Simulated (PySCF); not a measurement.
# C2H7BF3O: the cost of one run

Programs: PySCF 2.14.0. All values are calculated, for the isolated system unless a continuum is named. Atoms count from 0, parts from 1.

### 1 Starting point

14 atoms, charge -1, multiplicity 1; geometry: GFN2-xTB, rigid scan. Parts: 1 = atoms 0–4, `[BH4-]`, charge -1; 2 = atoms 5–13, `OCC(F)(F)F`, charge 0.

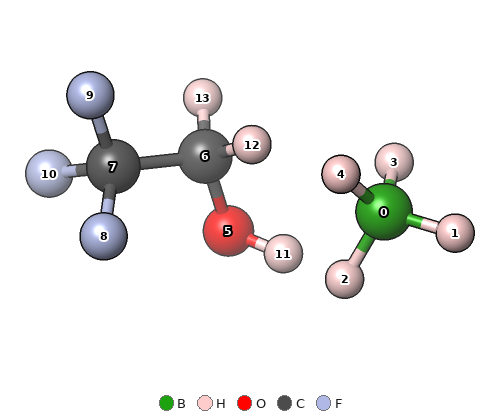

The starting geometry (boron green, hydrogen pink, oxygen red, carbon dark grey, fluorine light blue), atoms numbered.

### 2 Counterpoise and decomposition: 1.32 Å

Job settings and geometry (Å):

```
{"job": {"kind": "inter", "xc": "PBE0", "basis": "def2-SVP", "disp": "d3bj"}, "charge": -1, "multiplicity": 1, "parts": [{"atoms": "0-4", "charge": -1, "multiplicity": 1}, {"atoms": "5-13", "charge": 0, "multiplicity": 1}]}
B      0.078251     0.174185    -0.182069
H      0.738323     0.198357     0.831944
H      0.722297    -0.424951    -1.055299
H     -0.156425     1.315722    -0.551201
H     -0.976823    -0.420696     0.025591
O     -0.350279     0.022701    -3.030516
C     -1.669006    -0.017916    -2.589506
C     -2.419630    -1.170981    -3.244346
F     -1.883697    -2.375944    -3.031289
F     -3.697493    -1.245650    -2.801383
F     -2.525824    -1.045992    -4.585230
H      0.215088    -0.055637    -2.220985
H     -1.716020    -0.150481    -1.499684
H     -2.202981     0.901885    -2.872747
```

Method: PBE0-D3(BJ)/def2-SVP interaction energy, counterpoise and uncorrected, gas phase.

Launch:

```
> OMP_NUM_THREADS=1 python cluster_run.py task.json out
```

This one command runs all jobs of the session in turn.

**Question.** How long does this first job take on 1 thread of Intel Xeon 6975P-C, shared host, and how much memory does it need?

About 22 s, with a peak of 0.53 GiB.
